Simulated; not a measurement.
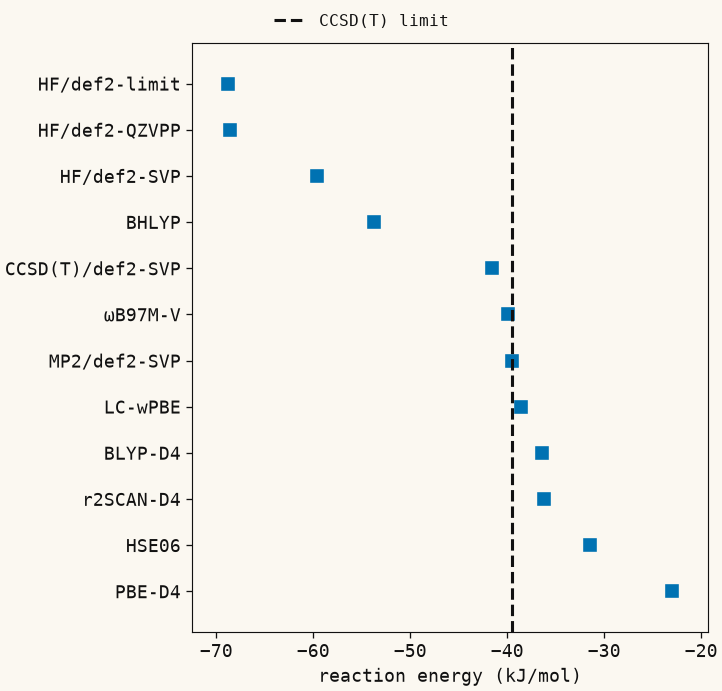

Electronic reaction energy of C₂H₈S₂Si (CCSS[SiH3]) + GaH₂OBr ([OH][GaH][Br]) → GaSiH₄OBr ([SiH3][O][GaH][Br]) + C₂H₆S₂ (CCSS) (SMILES in brackets) at several levels (functionals in def2-TZVPP unless a basis is named), isolated molecules at PBE0-D4 triple-zeta geometries, minima by their frequencies, no zero-point or thermal terms. The line is frozen-core CCSD(T) at the basis limit (MP2 extrapolated from triple and quadruple zeta, plus CCSD(T) less MP2 in a smaller set). No dispersion term is added to BHLYP, LC-wPBE and HSE06. The distance of HF/def2-SVP, CCSD(T)/def2-SVP and MP2/def2-SVP to the limit includes basis error. The limit lies 4.0 kJ/mol from CCSD(T)/def2-TZVPP, so the line itself is uncertain by a part of that.

### Which level comes closest to the line (CCSD(T) limit), and which misses most?

Closest MP2/def2-SVP (−39.5 kJ/mol), against −39.5 kJ/mol; farthest HF/def2-limit (−68.8 kJ/mol).

### What range do the values span, the line included?

From −68.8 kJ/mol (HF/def2-limit) to −23.0 kJ/mol (PBE-D4).

Caveats: no scalar relativity up to krypton; outer-core shells are correlated without core-valence functions, which makes the correlated values less sure; one conformer of each flexible molecule.
